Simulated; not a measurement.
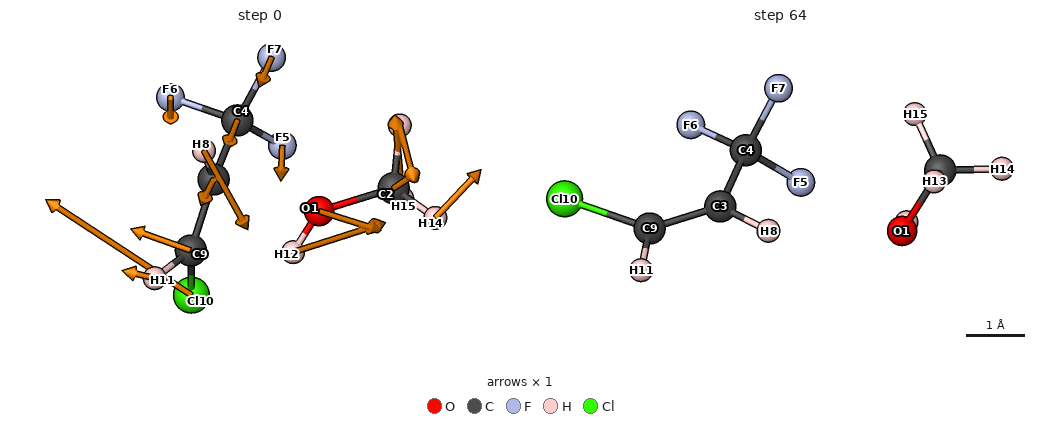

The structure of C4H6ClF3O (started from a transition state, displaced along its imaginary mode) before (left) and after (right) a relaxation, at one scale. The orange arrows give the displacements, at their true length.

A ball-and-stick model, seen at a tilt.

Method: RKS PBE0-D4/def2-TZVP. Settings: force threshold 0.005 eV/Å; at most 200 steps.

Summarise the run.

Cl10 moves most after the best rigid fit: 3.19 Å. Largest moves by element: Cl 3.19 Å, H 2.08 Å, O 1.24 Å, C 1.13 Å, F 0.85 Å. Some distances before and after: O1–C3 2.013 → 3.238 Å, O1–H12 0.874 → 0.960 Å, C3–C4 1.518 → 1.489 Å, C9–Cl10 1.734 → 1.709 Å. Bond angles that change, for instance: C2–O1–H12 128.3° → 108.5°, C3–C4–F6 103.9° → 115.3°, C3–C4–F5 116.6° → 109.9°. Among other motions, groups turn about C3–C4 by about 90°, O1–C2 by about 20°. After 60 accepted moves (64 points after the start) the energy has fallen by 1.817 eV. Largest force component: 6.4 eV/Å at the start, 0.0044 eV/Å at the end. The line search rejected the trial steps at points 32, 33, 38, 46 of the run, counted from 0. The run took about 210 s of wall time on a shared GPU.

Hardware: one NVIDIA H100 GPU, with 2 threads (processor not recorded). The GPU was shared, and the program was a development build.
